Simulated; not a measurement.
The calculation's input:

```
crystal:
  periodic: [false, false, false]
  atoms:
    - {symbol: Co, position_ang: [-0.000177, -0.000265, 0.000236]}
    - {symbol: O, position_ang: [0.011191, 0.085545, 2.002548]}
    - {symbol: H, position_ang: [-0.967669, 0.004545, 2.113904]}
    - {symbol: H, position_ang: [0.164503, 1.060150, 2.062400]}
    - {symbol: O, position_ang: [-0.008900, -0.088060, -2.002469]}
    - {symbol: H, position_ang: [-0.159568, -1.063358, -2.060681]}
    - {symbol: H, position_ang: [0.970228, -0.005266, -2.111370]}
    - {symbol: C, position_ang: [1.900313, -0.057227, -0.164810]}
    - {symbol: N, position_ang: [3.034579, -0.084207, -0.493873]}
    - {symbol: C, position_ang: [-1.900821, 0.058612, 0.166416]}
    - {symbol: N, position_ang: [-3.034695, 0.088880, 0.496539]}
    - {symbol: C, position_ang: [0.073360, 1.905551, 0.073955]}
    - {symbol: N, position_ang: [0.132841, 3.054002, 0.344329]}
    - {symbol: C, position_ang: [-0.076108, -1.905981, -0.075619]}
    - {symbol: N, position_ang: [-0.139069, -3.052913, -0.351496]}
basis:
  gaussian: {orbitals: def2-TZVPD, initial_orbitals: start.molden}
total_charge: -1
hamiltonian: {xc: pbe0, dispersion: d4}
scf: {omitted_lower_state_checks: [starts]}
output: {orbitals: {seedname: orbitals}}
```

Launched as:

```sh
dft run in.yaml --threads 4 --pin off --events-out ev --progress --plain --max-ram 9574MiB
```

Geometry: PBE-D4/def2-SVP.

The calculation used RKS PBE0-D4/def2-TZVPD.

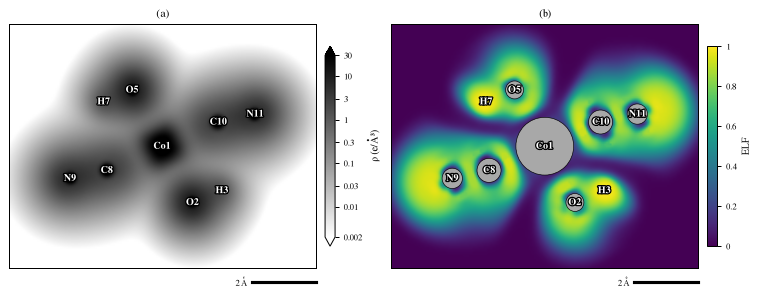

C4H4CoN4O2 (charge −1). (a) electron density; (b) ELF on the plane of atoms O5, Co1 and C8. Grey discs cover the atomic cores in the ELF map.

### Interpret the plot.

- Atoms in the plane: Co, O, H, C and N.
- C–N (1.18 Å): ρ is about 3.5 e/Å³ halfway; the ELF peaks at about 0.85 between the atoms (a multiple bond).
- C–Co (1.91 Å): ρ at the midpoint is about 0.79 e/Å³; the ELF peaks at about 0.95 in the valence shell of C, 0.6 Å from its nucleus, and is about 0.35 at the midpoint.
- Co–O (2.00 Å): ρ at the midpoint is about 0.51 e/Å³; the ELF peaks at about 0.90 in the valence shell of O, 0.7 Å from its nucleus, and is about 0.20 at the midpoint.
- O–H (0.99 Å): ρ at the midpoint is about 3.7 e/Å³; the ELF climbs to about 1 towards the hydrogen, as it does in any bond to H (an ordinary covalent bond to hydrogen).
- The ELF also peaks beside N9 and N11, away from the bonds: lone-pair regions.

Cost: the PBE0-D4/def2-TZVPD single point behind this (15 atoms in its input) needed 55 s of wall time on 4 threads of AMD EPYC 7R43. The host was shared, and the program was a development build.
